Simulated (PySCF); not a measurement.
# Run report: Si4H10S3, geometry relaxation

System: Si4H10S3.
Method: PBE0-D3(BJ)/def2-SVP geometry optimisation, gas phase (PySCF 2.14.0).

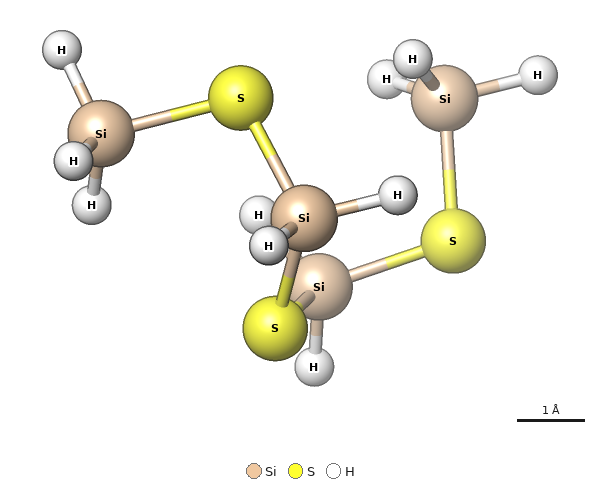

The starting structure (ball-and-stick view, seen at a tilt).

### The input
```
{"job": {"xc": "PBE0", "basis": "def2-SVP", "d3": "d3bj", "grid": 2, "kind": "geom", "shake": 0.01}, "charge": 0, "multiplicity": 1}
Si    -1.861657     2.358764    -0.477094
S     -1.999822     0.831097    -1.985861
Si    -1.625202    -1.002449    -0.966738
S      0.362974    -1.816944    -1.423806
Si     1.698526    -0.225215    -1.021054
S      1.511320     0.497015     1.002968
Si     1.816509    -1.275900     2.208593
H     -0.478915     2.553172    -0.084406
H     -2.733406     1.964533     0.644296
H     -2.423170     3.523267    -1.189956
H     -1.690307    -0.792537     0.487290
H     -2.510492    -1.992065    -1.474737
H      2.966966    -0.824543    -1.232600
H      1.388091     0.950709    -1.808869
H      0.736101    -2.226039     1.896535
H      3.119837    -1.800043     1.894926
H      1.713132    -0.723024     3.550603
```

The first line tells a small driver script what to run in PySCF; the rest is the geometry in Å.

Launched with:
```bash
OMP_NUM_THREADS=1 python <driver script> task.json out
```

### Output
```
step   0  E = -2357.07070677  max force = 0.033198
step   1  E = -2357.08123818  max force = 0.004479
step   2  E = -2357.08206219  max force = 0.001782
step   3  E = -2357.08237418  max force = 0.002176
step   4  E = -2357.08251422  max force = 0.003137
step   5  E = -2357.08308566  max force = 0.001256
step   6  E = -2357.08339363  max force = 0.001128
step   7  E = -2357.08348504  max force = 0.000784
step   8  E = -2357.08352215  max force = 0.000300
step   9  E = -2357.08353182  max force = 0.000223
optimisation converged
```

### Trajectory as extended XYZ (Å, eV, eV/Å), 10 frames, from step=0 to step=9
```
17
Properties=species:S:1:pos:R:3:forces:R:3 step=0 energy=-64139.16088
Si   -1.8617    2.3588   -0.4771   -0.5078  -0.4530  -0.4393
S    -1.9998    0.8311   -1.9859   -0.0672  -0.0613  -0.3588
Si   -1.6252   -1.0025   -0.9667    1.7071   0.8457   0.1589
S     0.3630   -1.8169   -1.4238   -0.7019  -0.3785  -0.1397
Si    1.6985   -0.2252   -1.0211   -1.2854   0.2199   1.1274
S     1.5113    0.4970    1.0030   -0.0069   0.1452  -0.0726
Si    1.8165   -1.2759    2.2086   -0.8136   0.8314  -0.8055
H    -0.4789    2.5532   -0.0844    0.6566   0.2175   0.3098
H    -2.7334    1.9645    0.6443   -0.0814   0.0359   0.3715
H    -2.4232    3.5233   -1.1900   -0.0302   0.3060  -0.0030
H    -1.6903   -0.7925    0.4873   -0.1880   0.0119   0.3774
H    -2.5105   -1.9921   -1.4747   -0.8717  -0.9596  -0.4022
H     2.9670   -0.8245   -1.2326    1.3941  -0.4762  -0.3424
H     1.3881    0.9507   -1.8089    0.0109   0.6102  -0.5182
H     0.7361   -2.2260    1.8965   -0.1626  -0.3676   0.0884
H     3.1198   -1.8000    1.8949    0.9245  -0.5556  -0.0634
H     1.7131   -0.7230    3.5506    0.0237   0.0282   0.7116
17
Properties=species:S:1:pos:R:3:forces:R:3 step=1 energy=-64139.44745
Si   -1.8157    2.3133   -0.5124    0.0328   0.0760   0.0295
S    -1.9217    0.7945   -2.0394    0.0392   0.0095   0.0110
Si   -1.4976   -0.9992   -0.9453   -0.1950  -0.0210   0.1199
S     0.3961   -1.8716   -1.4339    0.1276   0.0600   0.0280
Si    1.6540   -0.1915   -0.9862    0.0022   0.1014  -0.1403
S     1.4032    0.5673    1.0031   -0.0416  -0.1031   0.0354
Si    1.6739   -1.2454    2.1494   -0.0892   0.0490   0.0645
H    -0.4148    2.5908   -0.0933    0.0209   0.0043  -0.0243
H    -2.6217    1.9370    0.6859   -0.0069  -0.0218  -0.0326
H    -2.3859    3.5243   -1.1684   -0.0364  -0.0114   0.0197
H    -1.6357   -0.7587    0.5212    0.0495   0.0540  -0.0333
H    -2.4588   -2.0311   -1.3860   -0.1461  -0.1235  -0.0564
H     3.0146   -0.7165   -1.2258    0.2303  -0.0638   0.0446
H     1.3895    0.9783   -1.8657   -0.0572  -0.0099  -0.0057
H     0.5980   -2.2421    1.8774   -0.0026   0.0498  -0.0071
H     3.0010   -1.8564    1.8709    0.0731  -0.0341  -0.0610
H     1.6115   -0.7930    3.5673   -0.0007  -0.0154   0.0081
17
Properties=species:S:1:pos:R:3:forces:R:3 step=2 energy=-64139.46988
Si   -1.8028    2.3099   -0.5212    0.0287   0.0134   0.0243
S    -1.9621    0.7560   -2.0097    0.0330  -0.0075  -0.0100
Si   -1.4785   -1.0186   -0.9059   -0.0916  -0.0296   0.0479
S     0.4399   -1.8435   -1.4283    0.0161   0.0225  -0.0103
Si    1.6941   -0.1559   -0.9924    0.0489   0.0031  -0.0594
S     1.4078    0.5804    1.0018   -0.0320   0.0060   0.0380
Si    1.6089   -1.2543    2.1237   -0.0118  -0.0032   0.0011
H    -0.3854    2.6433   -0.2095    0.0043   0.0125  -0.0234
H    -2.5122    1.9195    0.7312    0.0028  -0.0123  -0.0038
H    -2.4685    3.4858   -1.1498   -0.0172  -0.0055   0.0109
H    -1.5683   -0.7433    0.5565    0.0158   0.0129  -0.0108
H    -2.4414   -2.0805   -1.3022    0.0164  -0.0067  -0.0174
H     3.0750   -0.6714   -1.2033    0.0113   0.0026   0.0209
H     1.4163    1.0114   -1.8717   -0.0213  -0.0122  -0.0069
H     0.4899   -2.1928    1.8291   -0.0102   0.0119   0.0229
H     2.9115   -1.9149    1.8191   -0.0029  -0.0046  -0.0210
H     1.5658   -0.8311    3.5515    0.0096  -0.0033  -0.0029
17
Properties=species:S:1:pos:R:3:forces:R:3 step=3 energy=-64139.47837
Si   -1.7027    2.2583   -0.4805    0.0115  -0.0093   0.0314
S    -1.9866    0.7003   -1.9485    0.0096  -0.0215  -0.0225
Si   -1.4392   -1.0752   -0.8760   -0.0060   0.0316  -0.0067
S     0.5009   -1.8234   -1.4547   -0.0179  -0.0504  -0.0032
Si    1.7069   -0.0990   -1.0268    0.0557  -0.0626   0.0242
S     1.3423    0.6385    0.9584   -0.0040   0.0334   0.0293
Si    1.4578   -1.2023    2.0802    0.0786  -0.0605  -0.0486
H    -0.2719    2.6542   -0.3580   -0.0428   0.0475  -0.0413
H    -2.2294    1.8241    0.8447    0.0169  -0.0002   0.0099
H    -2.5012    3.4035   -1.0014   -0.0112   0.0051  -0.0041
H    -1.4757   -0.7953    0.5862   -0.0501  -0.0293  -0.0073
H    -2.3871   -2.1654   -1.2497    0.0880   0.0675  -0.0063
H     3.1149   -0.5766   -1.1859   -0.1119   0.0455  -0.0048
H     1.4030    1.0468   -1.9256    0.0226  -0.0057  -0.0055
H     0.2753   -2.0654    1.8099   -0.0074  -0.0160   0.0430
H     2.7120   -1.9393    1.7368   -0.0458   0.0172   0.0151
H     1.4704   -0.7838    3.5098    0.0143   0.0074  -0.0027
17
Properties=species:S:1:pos:R:3:forces:R:3 step=4 energy=-64139.48218
Si   -1.7076    2.2920   -0.5779   -0.0959  -0.0886   0.0380
S    -2.0430    0.6639   -1.9602    0.0192  -0.0309  -0.0011
Si   -1.4396   -1.0748   -0.8551    0.0834   0.0569  -0.0909
S     0.5278   -1.7706   -1.4303   -0.0678  -0.0714   0.0207
Si    1.7059   -0.0398   -0.9558    0.0679  -0.1098   0.1526
S     1.3390    0.6048    1.0663   -0.0402   0.1307  -0.0721
Si    1.4632   -1.2876    2.0991    0.0948  -0.0439  -0.1005
H    -0.3220    2.8285   -0.6749    0.0214  -0.0012   0.0050
H    -2.0082    1.8517    0.8136    0.0299   0.0108   0.0077
H    -2.6804    3.3380   -1.0031    0.0231   0.0271  -0.0046
H    -1.4782   -0.7680    0.5995   -0.0507  -0.0388   0.0232
H    -2.3500   -2.2012   -1.2197    0.0956   0.1005   0.0061
H     3.1278   -0.4800   -1.1196   -0.1613   0.0478  -0.0473
H     1.3672    1.1238   -1.8180    0.0458   0.0064   0.0036
H     0.2167   -2.0792    1.9176   -0.0270  -0.0330   0.0191
H     2.6395   -2.0651    1.6009   -0.0552   0.0295   0.0393
H     1.6318   -0.9362    3.5365    0.0170   0.0080   0.0013
17
Properties=species:S:1:pos:R:3:forces:R:3 step=5 energy=-64139.49773
Si   -1.7168    2.2824   -0.5352   -0.0374  -0.0307   0.0102
S    -1.9938    0.7082   -1.9904    0.0227  -0.0069   0.0096
Si   -1.4610   -1.0636   -0.9058    0.0646   0.0300  -0.0504
S     0.5005   -1.8074   -1.4266   -0.0317  -0.0308   0.0450
Si    1.6990   -0.0872   -0.9650    0.0134  -0.0252   0.0517
S     1.3400    0.6188    1.0345   -0.0510   0.0499  -0.0491
Si    1.4989   -1.2459    2.1134    0.0233  -0.0145  -0.0330
H    -0.3191    2.7967   -0.5354    0.0107   0.0006  -0.0040
H    -2.0981    1.8048    0.8238    0.0164  -0.0007   0.0055
H    -2.6425    3.3634   -0.9791    0.0083   0.0089   0.0021
H    -1.5604   -0.7930    0.5537   -0.0102  -0.0305   0.0266
H    -2.3765   -2.1580   -1.3306    0.0288   0.0317   0.0005
H     3.1084   -0.5491   -1.1244   -0.0569   0.0069  -0.0232
H     1.3890    1.0641   -1.8536    0.0203   0.0127   0.0010
H     0.2634   -2.0648    1.9695   -0.0140  -0.0056   0.0016
H     2.6816   -2.0191    1.6317   -0.0185   0.0079   0.0037
H     1.6771   -0.8501    3.5383    0.0112  -0.0036   0.0021
17
Properties=species:S:1:pos:R:3:forces:R:3 step=6 energy=-64139.50611
Si   -1.6634    2.2485   -0.4656   -0.0048   0.0219   0.0082
S    -1.9313    0.7260   -1.9772    0.0249   0.0005   0.0129
Si   -1.4499   -1.0842   -0.9364    0.0069   0.0262  -0.0063
S     0.5100   -1.8501   -1.4142    0.0058  -0.0182   0.0418
Si    1.6887   -0.1096   -0.9867   -0.0151   0.0417  -0.0580
S     1.2746    0.6687    0.9709   -0.0128  -0.0212   0.0075
Si    1.4461   -1.1705    2.0926   -0.0099  -0.0160   0.0388
H    -0.2773    2.7943   -0.4788   -0.0113   0.0116  -0.0199
H    -2.0015    1.7119    0.8825   -0.0065   0.0006  -0.0050
H    -2.6163    3.3300   -0.8477   -0.0097  -0.0048  -0.0013
H    -1.6036   -0.8656    0.5282    0.0028  -0.0241   0.0056
H    -2.3600   -2.1498   -1.4290   -0.0288  -0.0100  -0.0093
H     3.0984   -0.5685   -1.1046    0.0273  -0.0146   0.0008
H     1.3991    1.0088   -1.9234    0.0100   0.0057  -0.0011
H     0.2004   -1.9841    2.0057    0.0059   0.0145  -0.0053
H     2.6082   -1.9641    1.6003    0.0103  -0.0033  -0.0108
H     1.6677   -0.7415    3.5023    0.0050  -0.0104   0.0013
17
Properties=species:S:1:pos:R:3:forces:R:3 step=7 energy=-64139.50859
Si   -1.6831    2.2620   -0.4656    0.0034   0.0097  -0.0058
S    -1.9094    0.7321   -1.9769    0.0282  -0.0021   0.0120
Si   -1.4409   -1.0806   -0.9345   -0.0123   0.0122  -0.0083
S     0.5193   -1.8576   -1.3935    0.0015  -0.0072   0.0200
Si    1.7030   -0.1170   -0.9817   -0.0104   0.0355  -0.0403
S     1.2862    0.6678    0.9729   -0.0172  -0.0043   0.0041
Si    1.4484   -1.1761    2.0905   -0.0080  -0.0095   0.0258
H    -0.3136    2.8484   -0.4866   -0.0016  -0.0031  -0.0044
H    -2.0040    1.7176    0.8832   -0.0024  -0.0026   0.0000
H    -2.6670    3.3157   -0.8474   -0.0055  -0.0053   0.0037
H    -1.6128   -0.8734    0.5300    0.0070  -0.0094  -0.0008
H    -2.3487   -2.1401   -1.4453   -0.0280  -0.0096  -0.0014
H     3.1106   -0.5846   -1.0932    0.0258  -0.0093  -0.0001
H     1.4226    0.9970   -1.9266    0.0027   0.0023   0.0029
H     0.1855   -1.9647    2.0279    0.0048   0.0094  -0.0029
H     2.5844   -1.9888    1.5690    0.0095  -0.0013  -0.0047
H     1.7093   -0.7578    3.4966    0.0026  -0.0052   0.0003
17
Properties=species:S:1:pos:R:3:forces:R:3 step=8 energy=-64139.50960
Si   -1.6770    2.2642   -0.4626   -0.0076   0.0018  -0.0008
S    -1.8847    0.7391   -1.9813    0.0154   0.0002  -0.0011
Si   -1.4461   -1.0833   -0.9443   -0.0115  -0.0047  -0.0032
S     0.5175   -1.8658   -1.3807    0.0054  -0.0052   0.0007
Si    1.6947   -0.1175   -0.9793    0.0025   0.0114  -0.0121
S     1.2675    0.6668    0.9745    0.0011  -0.0030   0.0022
Si    1.4549   -1.1742    2.0957   -0.0003   0.0039  -0.0015
H    -0.3158    2.8693   -0.4873    0.0010  -0.0042   0.0003
H    -1.9881    1.7079    0.8834   -0.0011   0.0007   0.0000
H    -2.6773    3.3054   -0.8365   -0.0017  -0.0007   0.0036
H    -1.6352   -0.8880    0.5195    0.0032  -0.0029   0.0035
H    -2.3572   -2.1319   -1.4750   -0.0066   0.0035   0.0053
H     3.1059   -0.5805   -1.0844    0.0004  -0.0026  -0.0001
H     1.4130    0.9920   -1.9290    0.0013   0.0000   0.0067
H     0.1926   -1.9641    2.0559   -0.0042  -0.0002  -0.0040
H     2.5840   -1.9838    1.5534    0.0020   0.0014   0.0016
H     1.7408   -0.7556    3.4968    0.0006   0.0004  -0.0010
17
Properties=species:S:1:pos:R:3:forces:R:3 step=9 energy=-64139.50987
Si   -1.6811    2.2645   -0.4551   -0.0022  -0.0012  -0.0005
S    -1.8719    0.7422   -1.9786    0.0094   0.0015  -0.0054
Si   -1.4431   -1.0833   -0.9433   -0.0115  -0.0056   0.0029
S     0.5190   -1.8707   -1.3789    0.0038  -0.0005  -0.0060
Si    1.6990   -0.1218   -0.9857    0.0004   0.0015  -0.0012
S     1.2722    0.6682    0.9661    0.0033  -0.0013   0.0034
Si    1.4536   -1.1702    2.0926   -0.0003   0.0029  -0.0071
H    -0.3209    2.8719   -0.4673   -0.0001  -0.0001   0.0004
H    -2.0029    1.7049    0.8870    0.0013  -0.0006   0.0015
H    -2.6809    3.3040   -0.8350   -0.0015  -0.0005   0.0031
H    -1.6325   -0.8912    0.5211    0.0016   0.0017  -0.0006
H    -2.3596   -2.1266   -1.4757    0.0004   0.0016   0.0045
H     3.1092   -0.5889   -1.0893   -0.0028   0.0005   0.0008
H     1.4204    0.9862   -1.9376   -0.0009  -0.0004   0.0023
H     0.1898   -1.9576    2.0491   -0.0004  -0.0016   0.0000
H     2.5837   -1.9823    1.5559    0.0002   0.0005   0.0022
H     1.7357   -0.7493    3.4937   -0.0006   0.0018  -0.0003
```

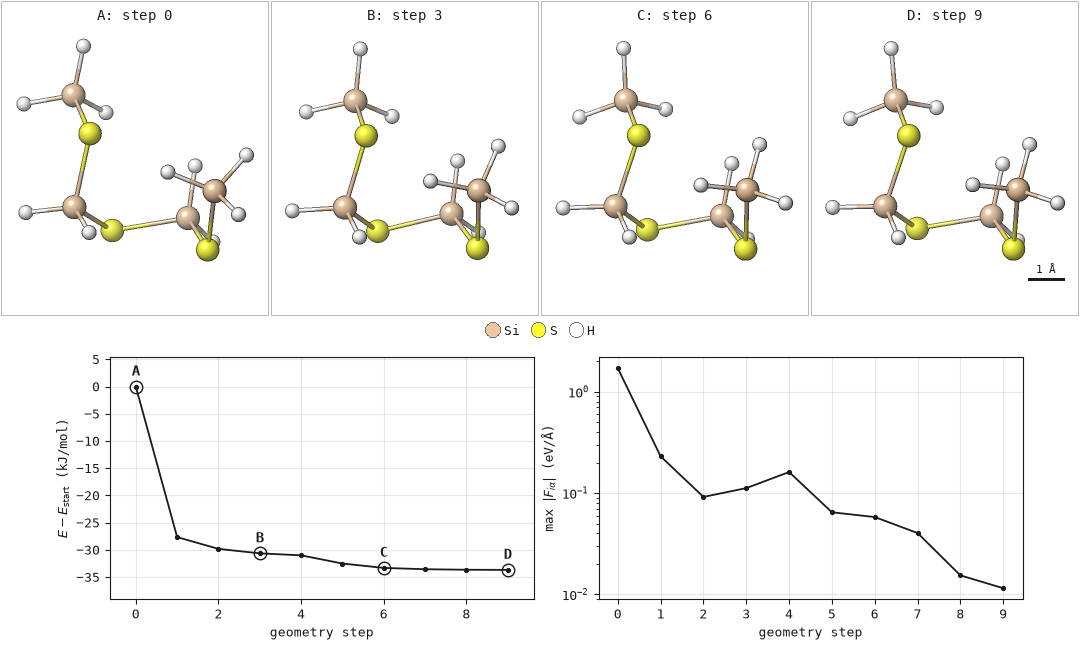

Frames of the relaxation (ball-and-stick view, seen at a tilt) above the curves, on which the letters mark them (steps are counted from 0).

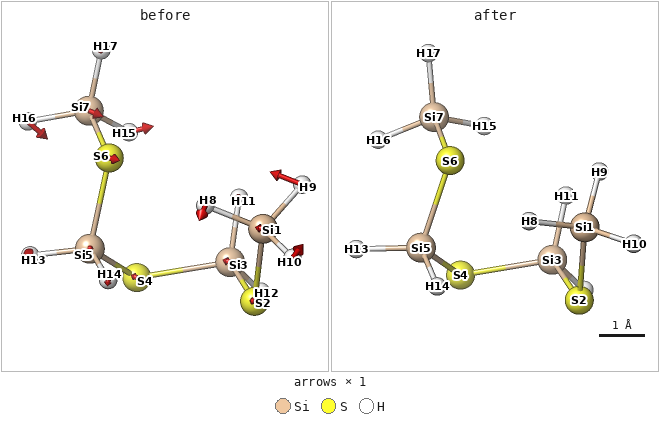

Before (left) and after (right) the relaxation, at one scale (ball-and-stick view, seen at a tilt). The red arrows give the displacements, at true length. Over 9 geometry steps the energy falls by 33.7 kJ/mol. The largest force component goes from 1.7 to 0.011 eV/Å. The atom that moves furthest after the best rigid fit is H9 (0.82 Å). By element the largest moves are H 0.82 Å, Si 0.38 Å, S 0.29 Å. Distances before and after: Si3–H12 1.422 → 1.487 Å, Si7–H16 1.439 → 1.491 Å, Si1–H8 1.451 → 1.490 Å, Si3–S4 2.197 → 2.159 Å. Among the angles that change: H13–Si5–H14 117.0° → 111.5°, Si5–S6–Si7 103.7° → 98.3°, Si3–S4–Si5 104.6° → 99.5°. (Atoms are counted from 1 in the order of the input.)

### Summary

- outcome: converged
- total energy: −2357.083532 hartree
- dipole moment: 1.39 D
- point group: C1
- hardware: 1 CPU thread, shared host
- wall time: 4.1 min
- peak memory: 0.93 GiB

Hardware used: one thread of Arm Neoverse V1. The machine was shared with other jobs.
